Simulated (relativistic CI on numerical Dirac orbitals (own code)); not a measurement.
```
atom Pd  Z=46  charge=4  electrons=42
nucleus A=106  rms_radius_fm=4.5318
hamiltonian dirac-coulomb  breit=on  qed=on  c_scale=1
orbitals kli  potential=per-configuration
slater_scale 0.9
correlation none
mixing on
configurations
  [Kr] 4d6
  [He] 2s2 2p5 3s2 3p6 3d10 4s2 4p6 4d7
end
absorption L2,3 T=300 lorentz=2.4 gauss=0.5
crystal_field D4h 10Dq=43650 Ds=1710 Dt=-560
```

Multiplet model: relativistic Dirac–Coulomb–Breit theory, one configuration a step, Slater integrals scaled by 0.9, 300 K, Voigt broadening (Lorentzian 2.4 eV, Gaussian 0.5 eV full widths), computed with a radial Dirac CI code.

The L₂,₃ X-ray absorption spectrum that results:

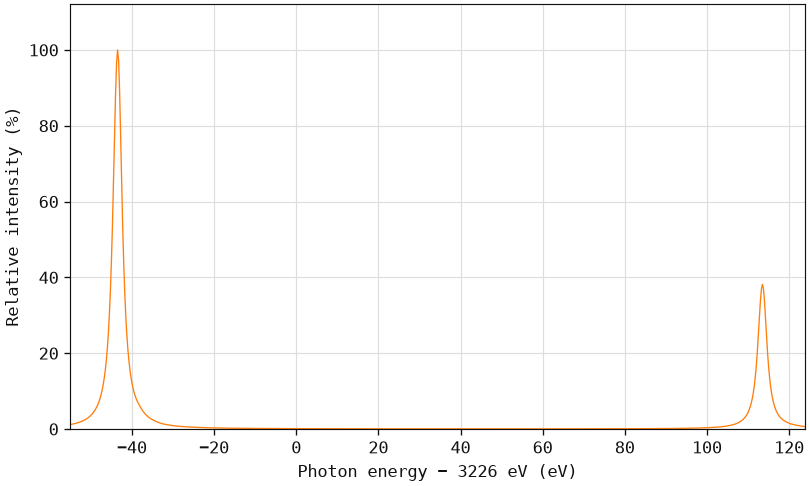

The main maxima lie at 3182.5 eV (100) and 3339.5 eV (38), heights in % of the largest; the centroid is at 3225.6 eV. The lower edge holds 0.73 of the intensity (branching ratio, edges parted at 3266 eV), and the core spin-orbit splitting of the orbitals is 162 eV. The ground state has S = 0.03.

Note: free-ion energies, so absolute edge positions are off by a few eV from solids.
